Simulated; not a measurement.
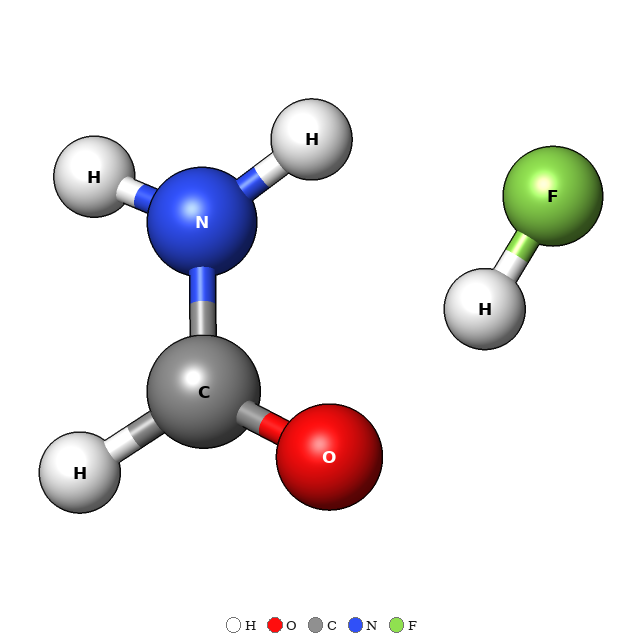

Ball-and-stick drawing of a structure. Every bond is drawn as one stick, whatever its order.

Computed geometry: PBE0-D4/def2-TZVP optimisation.

What does the picture show?

It has 8 atoms: 1 carbon, 4 hydrogen, 1 fluorine, 1 nitrogen and 1 oxygen (CH4FNO). Judged by distances it falls into 2 fragments: HF, CH3NO. The point group is Cs. All atoms lie on one plane. Coordination: 1 C trigonal planar; 1 N trigonal planar.

The PBE0-D4/def2-TZVP run behind this (8 atoms in its input) took 15 s (wall time) on 2 threads of Intel Xeon 6975P-C. The host was shared, so the time is rough. The program was a development build.
